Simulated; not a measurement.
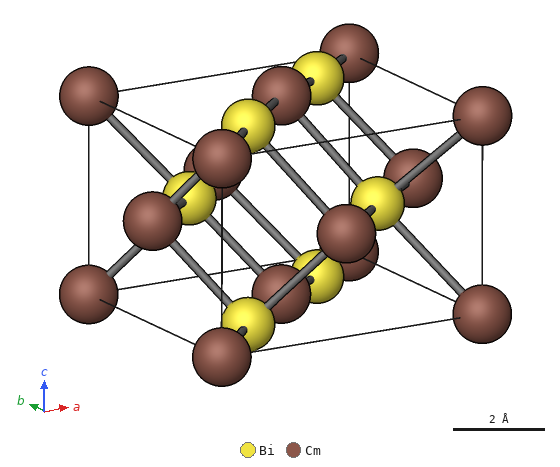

Shown here is a ball-and-stick view of the crystal, taken slightly off an axis. The wireframe shows the unit cell.

The composition is CmBi.

Q: Give the coordination environment of Bi.

A: Each Bi has six Cm in a distorted octahedral arrangement at about 2.9 to 3.4 Å.

Q: What kind of network do the bonds form?

A: The bonds build a three-dimensional framework.

Q: From which higher-symmetry structure does this one deviate slightly?

A: It is a distorted form of a face-centred cubic structure, space group Fm-3m (No. 225) within 0.45 Å: rock salt (NaCl type).

Provenance: a known structure type with the cell strained and the atoms shaken on purpose; not relaxed. It was the input of a calculation with the program.

At this level of theory the cell isn't at rest (compressed, at 5 GPa and forces up to 1.2 eV/Å), so its distances can differ from those at equilibrium, the more so the softer the solid.

Timing: the run behind this (8 atoms in its input) took 3.1 min (wall time) on 2 threads (processor not recorded). The program was a development build.
